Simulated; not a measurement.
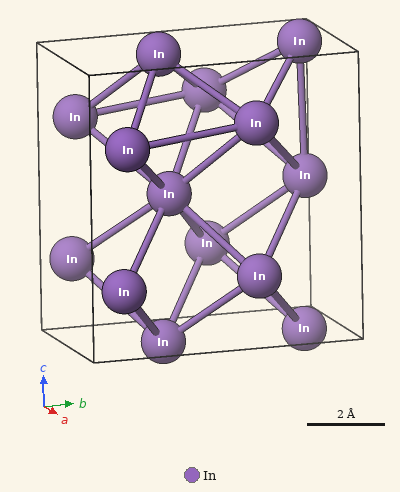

Fig. 1: The input geometry (ball-and-stick view of the cell of the calculation, seen slightly off an axis).

## In: geometry relaxation (part 1 of 2)

In (P1, 8 atoms in the cell), computed with DFT PBE, scalar-relativistic, plane waves, PAW.

The structure was made by a generator, so it may or may not be a known phase. The run did not end well.

What the program printed:
```
Engine: dft, aarch64-unknown-linux-gnu
Pseudopotentials: kind: paw
Pseudopotential: In, paw, valence charge 13, recommended cutoff 420 eV (normal), In.paw
Functional definition: PBE
  parameter kappa = 0.804
  parameter beta = 0.06672455060314922
  exchange = pbe_x(kappa = kappa, mu = beta*pi^2/3)
  correlation = pbe_c(beta = beta)
Crystal: 8 atoms, lattice volume = 213.843 Å³
Basis set: ecut = 420 eV, 4197 PW (Γ), exchange–correlation on 54×100×108 points (8 copies of the dense FFT grid, shifted against one another)
Bands: 63, of which v1, the nominal top of the filled ones, is band 52 counted from 1 (51 counted from 0)
Symmetry: 1 space group operations
Space group: P1 (ITA 1), of the structure as read, at distance tolerance 6.0e-5 Å
k-points: 52 of 96 (time reversal used)
Non-local potential: In, projectors of the file, l = 0: 2, l = 1: 2, l = 2: 2, l = 3: 2
PAW form: soft (Blöchl's): semilocal exchange-correlation on the pseudo side does not see the compensation charge
PAW one-centre angular grid: In, 590 points (default); XC on 64 Gauss nodes
Initial density: superposition of atomic densities (neutral atoms: chi_scale 0, normalization atom), corrected by the library's trained network
Initial wavefunctions: pseudopotential atomic-orbital guess
Functional: x = pbe(κ = 0.804, μ = 0.2195149727645171), c = pbe(β = 0.06672455060314922)
SCF iter   1: F=—  HF=-44782.397756 eV  |F-HF|=—  |Δ(HF+E_count)|=         —  Δρ=1.17e-3  dr2=2.56e-3  ethr=1.77e-3  ⟨swp⟩=7.3  Hψ=12452  notcnv=0
preconditioner: auto → Kerker (q_TF=auto, 2.419 Å⁻¹)  [metal: Δε(μ)=0.004 eV  Ē_g=14.682 eV  σ=0.200 eV  W_gap=0.01  n_scr=50 (ndim 8)  ℏωp=25.9 eV  f_vac=0.000  D(μ)=4.60/eV (n_scr^D=30)]
SCF iter   2: F=—  HF=-44782.388781 eV  |F-HF|=—  |Δ(HF+E_count)|=   8.98e-3  Δρ=5.92e-4  dr2=1.25e-3  ethr=2.46e-6  ⟨swp⟩=2.0  Hψ=6387  notcnv=0
SCF iter   3: F=—  HF=-44782.388571 eV  |F-HF|=—  |Δ(HF+E_count)|=   2.10e-4  Δρ=3.36e-4  dr2=2.99e-4  ethr=1.20e-6  ⟨swp⟩=2.7  Hψ=5783  notcnv=0
SCF iter   4: F=—  HF=-44782.388580 eV  |F-HF|=—  |Δ(HF+E_count)|=   9.32e-6  Δρ=1.65e-4  dr2=3.93e-5  ethr=2.87e-7  ⟨swp⟩=2.9  Hψ=5881  notcnv=0
SCF iter   5: F=—  HF=-44782.388461 eV  |F-HF|=—  |Δ(HF+E_count)|=   1.19e-4  Δρ=3.19e-5  dr2=1.81e-6  ethr=3.78e-8  ⟨swp⟩=2.0  Hψ=5709  notcnv=0
SCF iter   6: F=—  HF=-44782.388460 eV  |F-HF|=—  |Δ(HF+E_count)|=   4.76e-7  Δρ=5.48e-6  dr2=1.01e-7  ethr=1.74e-9  ⟨swp⟩=2.0  Hψ=5813  notcnv=0
SCF iter   7: F=-44782.388460 eV  HF=-44782.388460 eV  |F-HF|=3.88e-9  |Δ(HF+E_count)|=   5.92e-9  Δρ=2.07e-6  dr2=8.04e-9  ethr=9.62e-11  ⟨swp⟩=9.3  Hψ=12515  notcnv=0
SCF 1 converged in 7 iterations: F = -44782.388460 eV  dr2 = 8.04e-9
  greatest PAW one-centre occupation: 0.982 electrons in one spin orbital (limit 2), on the In atom at site 1 (counted from 0), in its partial waves of l = 2
relax step   1: F+E_penalty+E_count = -44782.38846035 eV  Δ(F+E_penalty+E_count) = +0.000e0 eV  max|allowed force component| = 4.317e-1 eV/Å  Δτ_max = 0.0000 Å  P = +2.090 GPa  Ω = 213.843 Å³  (7 SCF iters, dr2 threshold 1.00e-7 eV, accepted)
Crystal: 8 atoms, lattice volume = 224.054 Å³
Basis set: ecut = 420 eV, 4367 PW (Γ), exchange–correlation on 54×100×108 points (8 copies of the dense FFT grid, shifted against one another)
Initial density: handed on by an earlier stage of this run
Initial wavefunctions: those handed on with the density
iter 1 solved again at ethr=2.39e-5 eV; its pass at ethr=3.10e-3 eV (dr2=2.48e-2 eV) is discarded
SCF iter   1: F=—  HF=-44782.643541 eV  |F-HF|=—  |Δ(HF+E_count)|=         —  Δρ=3.32e-3  dr2=2.47e-2  ethr=2.39e-5  ⟨swp⟩=1.5  Hψ=18765  notcnv=0
preconditioner: auto → Kerker (q_TF=auto, 2.401 Å⁻¹)  [metal: Δε(μ)=0.008 eV  Ē_g=14.565 eV  σ=0.200 eV  W_gap=0.02  n_scr=52 (ndim 8)  ℏωp=25.3 eV  f_vac=0.000  D(μ)=4.25/eV (n_scr^D=26)]
SCF iter   2: F=—  HF=-44782.640752 eV  |F-HF|=—  |Δ(HF+E_count)|=   2.79e-3  Δρ=1.85e-3  dr2=1.04e-2  ethr=2.38e-5  ⟨swp⟩=1.0  Hψ=3276  notcnv=0
SCF iter   3: F=—  HF=-44782.639828 eV  |F-HF|=—  |Δ(HF+E_count)|=   9.24e-4  Δρ=3.68e-4  dr2=1.01e-3  ethr=1.00e-5  ⟨swp⟩=1.7  Hψ=3344  notcnv=0
SCF iter   4: F=—  HF=-44782.639724 eV  |F-HF|=—  |Δ(HF+E_count)|=   1.05e-4  Δρ=1.09e-4  dr2=5.72e-5  ethr=9.69e-7  ⟨swp⟩=2.0  Hψ=3611  notcnv=0
SCF iter   5: F=—  HF=-44782.639605 eV  |F-HF|=—  |Δ(HF+E_count)|=   1.19e-4  Δρ=2.68e-5  dr2=2.88e-6  ethr=5.50e-8  ⟨swp⟩=2.0  Hψ=3785  notcnv=0
SCF iter   6: F=-44782.639604 eV  HF=-44782.639604 eV  |F-HF|=8.94e-8  |Δ(HF+E_count)|=   4.22e-8  Δρ=7.70e-6  dr2=1.92e-7  ethr=7.69e-10  ⟨swp⟩=7.2  Hψ=12961  notcnv=0
SCF 2 converged in 6 iterations: F = -44782.639604 eV  dr2 = 1.92e-7
relax step   2: F+E_penalty+E_count = -44782.63960440 eV  Δ(F+E_penalty+E_count) = -2.511e-1 eV  max|allowed force component| = 1.653e-1 eV/Å  Δτ_max = 0.1308 Å  P = -0.245 GPa  Ω = 224.054 Å³  energy of the carried Pulay correction = -2.596e-3 eV  (6 SCF iters, dr2 threshold 8.00e-7 eV, accepted)
Crystal: 8 atoms, lattice volume = 222.153 Å³
Basis set: ecut = 420 eV, 4353 PW (Γ), exchange–correlation on 54×100×108 points (8 copies of the dense FFT grid, shifted against one another)
iter 1 solved again at ethr=6.90e-6 eV; its pass at ethr=3.10e-3 eV (dr2=7.17e-3 eV) is discarded
SCF iter   1: F=—  HF=-44782.734119 eV  |F-HF|=—  |Δ(HF+E_count)|=         —  Δρ=2.05e-3  dr2=7.18e-3  ethr=6.90e-6  ⟨swp⟩=2.1  Hψ=20824  notcnv=0
preconditioner: auto → Kerker (q_TF=auto, 2.404 Å⁻¹)  [metal: Δε(μ)=0.017 eV  Ē_g=14.560 eV  σ=0.200 eV  W_gap=0.05  n_scr=54 (ndim 8)  ℏωp=25.4 eV  f_vac=0.000  D(μ)=3.25/eV (n_scr^D=12)]
SCF iter   2: F=—  HF=-44782.733906 eV  |F-HF|=—  |Δ(HF+E_count)|=   2.14e-4  Δρ=1.22e-3  dr2=3.32e-3  ethr=6.90e-6  ⟨swp⟩=1.0  Hψ=3276  notcnv=0
SCF iter   3: F=—  HF=-44782.733910 eV  |F-HF|=—  |Δ(HF+E_count)|=   4.80e-6  Δρ=1.76e-4  dr2=1.77e-4  ethr=3.20e-6  ⟨swp⟩=1.8  Hψ=3382  notcnv=0
SCF iter   4: F=—  HF=-44782.733788 eV  |F-HF|=—  |Δ(HF+E_count)|=   1.22e-4  Δρ=7.11e-5  dr2=1.87e-5  ethr=1.70e-7  ⟨swp⟩=2.0  Hψ=3574  notcnv=0
SCF iter   5: F=—  HF=-44782.733787 eV  |F-HF|=—  |Δ(HF+E_count)|=   1.22e-6  Δρ=1.50e-5  dr2=8.37e-7  ethr=1.79e-8  ⟨swp⟩=2.0  Hψ=3694  notcnv=0
SCF iter   6: F=-44782.733787 eV  HF=-44782.733787 eV  |F-HF|=2.95e-8  |Δ(HF+E_count)|=   2.30e-8  Δρ=5.28e-6  dr2=7.14e-8  ethr=7.69e-10  ⟨swp⟩=7.0  Hψ=12694  notcnv=0
SCF 3 converged in 6 iterations: F = -44782.733787 eV  dr2 = 7.14e-8
relax step   3: F+E_penalty+E_count = -44782.73378674 eV  Δ(F+E_penalty+E_count) = -9.418e-2 eV  max|allowed force component| = 6.237e-2 eV/Å  Δτ_max = 0.0887 Å  P = -0.060 GPa  Ω = 222.153 Å³  energy of the carried Pulay correction = -2.128e-3 eV  (6 SCF iters, dr2 threshold 8.00e-7 eV, accepted)
Crystal: 8 atoms, lattice volume = 221.068 Å³
Basis set: ecut = 420 eV, 4329 PW (Γ), exchange–correlation on 54×100×108 points (8 copies of the dense FFT grid, shifted against one another)
iter 1 solved again at ethr=2.12e-6 eV; its pass at ethr=3.10e-3 eV (dr2=2.20e-3 eV) is discarded
SCF iter   1: F=—  HF=-44782.771801 eV  |F-HF|=—  |Δ(HF+E_count)|=         —  Δρ=1.09e-3  dr2=2.21e-3  ethr=2.12e-6  ⟨swp⟩=2.2  Hψ=19744  notcnv=0
preconditioner: auto → Kerker (q_TF=auto, 2.406 Å⁻¹)  [metal: Δε(μ)=0.007 eV  Ē_g=14.576 eV  σ=0.200 eV  W_gap=0.02  n_scr=50 (ndim 8)  ℏωp=25.5 eV  f_vac=0.000  D(μ)=2.63/eV (n_scr^D=8)]
SCF iter   2: F=—  HF=-44782.771665 eV  |F-HF|=—  |Δ(HF+E_count)|=   1.36e-4  Δρ=6.35e-4  dr2=1.02e-3  ethr=2.12e-6  ⟨swp⟩=1.0  Hψ=3276  notcnv=0
SCF iter   3: F=—  HF=-44782.771611 eV  |F-HF|=—  |Δ(HF+E_count)|=   5.37e-5  Δρ=9.06e-5  dr2=6.07e-5  ethr=9.79e-7  ⟨swp⟩=1.8  Hψ=3378  notcnv=0
SCF iter   4: F=—  HF=-44782.771478 eV  |F-HF|=—  |Δ(HF+E_count)|=   1.33e-4  Δρ=3.77e-5  dr2=6.04e-6  ethr=5.83e-8  ⟨swp⟩=1.9  Hψ=3531  notcnv=0
SCF iter   5: F=-44782.771478 eV  HF=-44782.771478 eV  |F-HF|=1.48e-7  |Δ(HF+E_count)|=   4.41e-7  Δρ=7.53e-6  dr2=2.80e-7  ethr=7.69e-10  ⟨swp⟩=6.1  Hψ=14139  notcnv=0
SCF 4 converged in 5 iterations: F = -44782.771478 eV  dr2 = 2.80e-7
  greatest PAW one-centre occupation: 0.982 electrons in one spin orbital (limit 2), on the In atom at site 0 (counted from 0), in its partial waves of l = 2
relax step   4: F+E_penalty+E_count = -44782.77147762 eV  Δ(F+E_penalty+E_count) = -3.769e-2 eV  max|allowed force component| = 2.037e-2 eV/Å  Δτ_max = 0.0438 Å  P = +0.039 GPa  Ω = 221.068 Å³  energy of the carried Pulay correction = -1.857e-3 eV  (5 SCF iters, dr2 threshold 8.00e-7 eV, accepted)
Crystal: 8 atoms, lattice volume = 218.965 Å³
Basis set: ecut = 420 eV, 4269 PW (Γ), exchange–correlation on 54×100×108 points (8 copies of the dense FFT grid, shifted against one another)
iter 1 solved again at ethr=7.03e-6 eV; its pass at ethr=3.10e-3 eV (dr2=7.31e-3 eV) is discarded
SCF iter   1: F=—  HF=-44782.835823 eV  |F-HF|=—  |Δ(HF+E_count)|=         —  Δρ=2.06e-3  dr2=7.30e-3  ethr=7.03e-6  ⟨swp⟩=2.0  Hψ=20745  notcnv=0
preconditioner: auto → Kerker (q_TF=auto, 2.410 Å⁻¹)  [metal: Δε(μ)=0.013 eV  Ē_g=14.604 eV  σ=0.200 eV  W_gap=0.04  n_scr=46 (ndim 8)  ℏωp=25.6 eV  f_vac=0.000  D(μ)=2.18/eV (n_scr^D=8)]
SCF iter   2: F=—  HF=-44782.835733 eV  |F-HF|=—  |Δ(HF+E_count)|=   9.02e-5  Δρ=1.27e-3  dr2=3.42e-3  ethr=7.02e-6  ⟨swp⟩=1.0  Hψ=3276  notcnv=0
SCF iter   3: F=—  HF=-44782.835817 eV  |F-HF|=—  |Δ(HF+E_count)|=   8.38e-5  Δρ=1.70e-4  dr2=1.18e-4  ethr=3.29e-6  ⟨swp⟩=1.8  Hψ=3353  notcnv=0
SCF iter   4: F=—  HF=-44782.835709 eV  |F-HF|=—  |Δ(HF+E_count)|=   1.08e-4  Δρ=6.39e-5  dr2=1.33e-5  ethr=1.13e-7  ⟨swp⟩=2.3  Hψ=4504  notcnv=0
SCF iter   5: F=—  HF=-44782.835708 eV  |F-HF|=—  |Δ(HF+E_count)|=   7.35e-7  Δρ=1.26e-5  dr2=8.02e-7  ethr=1.28e-8  ⟨swp⟩=2.0  Hψ=3663  notcnv=0
SCF iter   6: F=-44782.835708 eV  HF=-44782.835708 eV  |F-HF|=3.30e-8  |Δ(HF+E_count)|=   6.30e-8  Δρ=4.52e-6  dr2=6.71e-8  ethr=7.69e-10  ⟨swp⟩=6.8  Hψ=12599  notcnv=0
SCF 5 converged in 6 iterations: F = -44782.835708 eV  dr2 = 6.71e-8
  greatest PAW one-centre occupation: 0.982 electrons in one spin orbital (limit 2), on the In atom at site 2 (counted from 0), in its partial waves of l = 2
relax step   5: F+E_penalty+E_count = -44782.83570791 eV  Δ(F+E_penalty+E_count) = -6.423e-2 eV  max|allowed force component| = 1.199e-1 eV/Å  Δτ_max = 0.0652 Å  P = +0.241 GPa  Ω = 218.965 Å³  energy of the carried Pulay correction = -1.327e-3 eV  (6 SCF iters, dr2 threshold 8.00e-7 eV, accepted)
Crystal: 8 atoms, lattice volume = 217.083 Å³
Basis set: ecut = 420 eV, 4241 PW (Γ), exchange–correlation on 54×100×108 points (8 copies of the dense FFT grid, shifted against one another)
iter 1 solved again at ethr=3.09e-6 eV; its pass at ethr=3.10e-3 eV (dr2=3.22e-3 eV) is discarded
SCF iter   1: F=—  HF=-44782.822150 eV  |F-HF|=—  |Δ(HF+E_count)|=         —  Δρ=1.37e-3  dr2=3.19e-3  ethr=3.09e-6  ⟨swp⟩=2.1  Hψ=21900  notcnv=0
preconditioner: auto → Kerker (q_TF=auto, 2.413 Å⁻¹)  [metal: Δε(μ)=0.035 eV  Ē_g=14.631 eV  σ=0.200 eV  W_gap=0.10  n_scr=46 (ndim 8)  ℏωp=25.7 eV  f_vac=0.000  D(μ)=2.47/eV (n_scr^D=8)]
SCF iter   2: F=—  HF=-44782.822297 eV  |F-HF|=—  |Δ(HF+E_count)|=   1.47e-4  Δρ=8.77e-4  dr2=1.51e-3  ethr=3.06e-6  ⟨swp⟩=1.0  Hψ=3276  notcnv=0
SCF iter   3: F=—  HF=-44782.822468 eV  |F-HF|=—  |Δ(HF+E_count)|=   1.71e-4  Δρ=1.18e-4  dr2=3.11e-5  ethr=1.45e-6  ⟨swp⟩=1.9  Hψ=3436  notcnv=0
SCF iter   4: F=—  HF=-44782.822354 eV  |F-HF|=—  |Δ(HF+E_count)|=   1.14e-4  Δρ=4.60e-5  dr2=4.10e-6  ethr=2.99e-8  ⟨swp⟩=3.0  Hψ=6229  notcnv=0
SCF iter   5: F=-44782.822354 eV  HF=-44782.822354 eV  |F-HF|=1.30e-8  |Δ(HF+E_count)|=   2.50e-8  Δρ=8.14e-6  dr2=1.85e-7  ethr=7.69e-10  ⟨swp⟩=7.2  Hψ=14561  notcnv=0
SCF 6 converged in 5 iterations: F = -44782.822354 eV  dr2 = 1.85e-7
relax step   6: F+E_penalty+E_count = -44782.82235435 eV  Δ(F+E_penalty+E_count) = +1.335e-2 eV  max|allowed force component| = 1.395e-1 eV/Å  Δτ_max = 0.0335 Å  P = +0.473 GPa  Ω = 217.083 Å³  energy of the carried Pulay correction = -8.457e-4 eV  (5 SCF iters, dr2 threshold 8.00e-7 eV, rejected (line search))
Crystal: 8 atoms, lattice volume = 219.980 Å³
Basis set: ecut = 420 eV, 4251 PW (Γ), exchange–correlation on 54×100×108 points (8 copies of the dense FFT grid, shifted against one another)
iter 1 solved again at ethr=3.31e-6 eV; its pass at ethr=3.10e-3 eV (dr2=3.44e-3 eV) is discarded
SCF iter   1: F=—  HF=-44782.868998 eV  |F-HF|=—  |Δ(HF+E_count)|=         —  Δρ=1.46e-3  dr2=3.46e-3  ethr=3.31e-6  ⟨swp⟩=2.2  Hψ=19912  notcnv=0
preconditioner: auto → Kerker (q_TF=auto, 2.408 Å⁻¹)  [metal: Δε(μ)=0.104 eV  Ē_g=14.603 eV  σ=0.200 eV  W_gap=0.28  n_scr=46 (ndim 8)  ℏωp=25.5 eV  f_vac=0.000  D(μ)=1.95/eV (n_scr^D=8)]
SCF iter   2: F=—  HF=-44782.868797 eV  |F-HF|=—  |Δ(HF+E_count)|=   2.01e-4  Δρ=8.59e-4  dr2=1.52e-3  ethr=3.31e-6  ⟨swp⟩=1.0  Hψ=3276  notcnv=0
SCF iter   3: F=—  HF=-44782.868768 eV  |F-HF|=—  |Δ(HF+E_count)|=   2.93e-5  Δρ=1.41e-4  dr2=9.30e-5  ethr=1.46e-6  ⟨swp⟩=1.2  Hψ=3292  notcnv=0
SCF iter   4: F=—  HF=-44782.868758 eV  |F-HF|=—  |Δ(HF+E_count)|=   9.80e-6  Δρ=4.91e-5  dr2=9.08e-6  ethr=8.95e-8  ⟨swp⟩=2.3  Hψ=4442  notcnv=0
SCF iter   5: F=—  HF=-44782.868649 eV  |F-HF|=—  |Δ(HF+E_count)|=   1.10e-4  Δρ=1.22e-5  dr2=6.05e-7  ethr=8.73e-9  ⟨swp⟩=2.2  Hψ=4260  notcnv=0
SCF iter   6: F=—  HF=-44782.868648 eV  |F-HF|=—  |Δ(HF+E_count)|=   7.96e-8  Δρ=3.83e-6  dr2=5.04e-8  ethr=5.81e-10  ⟨swp⟩=2.2  Hψ=5991  notcnv=0
SCF iter   7: F=—  HF=-44782.868648 eV  |F-HF|=—  |Δ(HF+E_count)|=  6.11e-10  Δρ=1.29e-6  dr2=5.78e-9  ethr=4.84e-11  ⟨swp⟩=2.8  Hψ=6211  notcnv=0
SCF iter   8: F=-44782.868648 eV  HF=-44782.868648 eV  |F-HF|=1.67e-10  |Δ(HF+E_count)|=  2.26e-10  Δρ=3.22e-7  dr2=4.07e-10  ethr=1.92e-12  ⟨swp⟩=6.8  Hψ=11220  notcnv=0
SCF 7 converged in 8 iterations: F = -44782.868648 eV  dr2 = 4.07e-10
relax step   7: F+E_penalty+E_count = -44782.86864846 eV  Δ(F+E_penalty+E_count) = -3.294e-2 eV  max|allowed force component| = 3.358e-2 eV/Å  Δτ_max = 0.0425 Å  P = -0.007 GPa  Ω = 219.980 Å³  energy of the carried Pulay correction = -1.584e-3 eV  (8 SCF iters, accepted)
Crystal: 8 atoms, lattice volume = 219.653 Å³
Basis set: ecut = 420 eV, 4287 PW (Γ), exchange–correlation on 54×100×108 points (8 copies of the dense FFT grid, shifted against one another)
iter 1 solved again at ethr=1.29e-6 eV; its pass at ethr=3.10e-3 eV (dr2=1.34e-3 eV) is discarded
SCF iter   1: F=—  HF=-44782.872881 eV  |F-HF|=—  |Δ(HF+E_count)|=         —  Δρ=1.06e-3  dr2=1.35e-3  ethr=1.29e-6  ⟨swp⟩=2.3  Hψ=18785  notcnv=0
preconditioner: auto → Kerker (q_TF=auto, 2.409 Å⁻¹)  [metal: Δε(μ)=0.133 eV  Ē_g=14.602 eV  σ=0.200 eV  W_gap=0.35  n_scr=46 (ndim 8)  ℏωp=25.6 eV  f_vac=0.000  D(μ)=1.92/eV (n_scr^D=8)]
SCF iter   2: F=—  HF=-44782.872770 eV  |F-HF|=—  |Δ(HF+E_count)|=   1.10e-4  Δρ=6.25e-4  dr2=5.78e-4  ethr=1.29e-6  ⟨swp⟩=1.0  Hψ=3276  notcnv=0
SCF iter   3: F=—  HF=-44782.872738 eV  |F-HF|=—  |Δ(HF+E_count)|=   3.26e-5  Δρ=6.34e-5  dr2=9.68e-6  ethr=5.55e-7  ⟨swp⟩=1.7  Hψ=3478  notcnv=0
SCF iter   4: F=—  HF=-44782.872617 eV  |F-HF|=—  |Δ(HF+E_count)|=   1.21e-4  Δρ=2.47e-5  dr2=1.65e-6  ethr=9.30e-9  ⟨swp⟩=2.2  Hψ=5851  notcnv=0
```

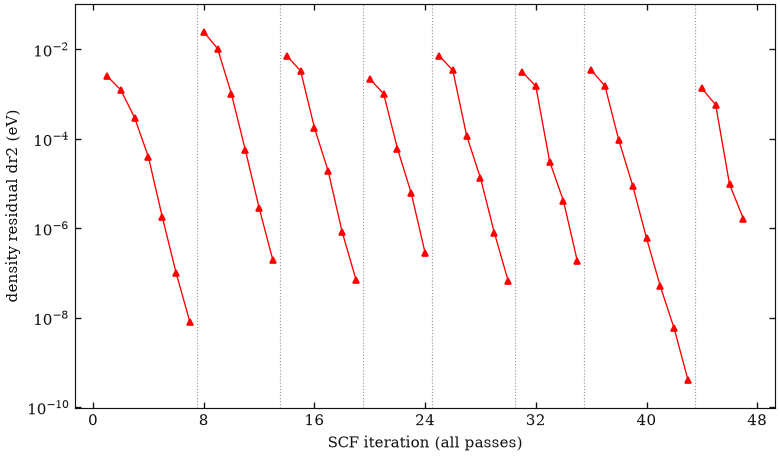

Fig. 2: Convergence of the self-consistent field: density residual dr2 against the SCF iteration. Dotted lines part the SCF passes that the log prints in full.

Timing: the PBE cell relaxation behind this (8 atoms in its input) was stopped at its time limit after 9.5 min of wall time on one thread of Arm Neoverse V1, with a peak memory of 0.72 GiB. Command: `dft run input.yaml --threads 1 --pin off --max-ram 2560MiB --backend cpu --events-out ev --progress --plain --runs-dir out`. The host was shared with other jobs. The program was a development build.
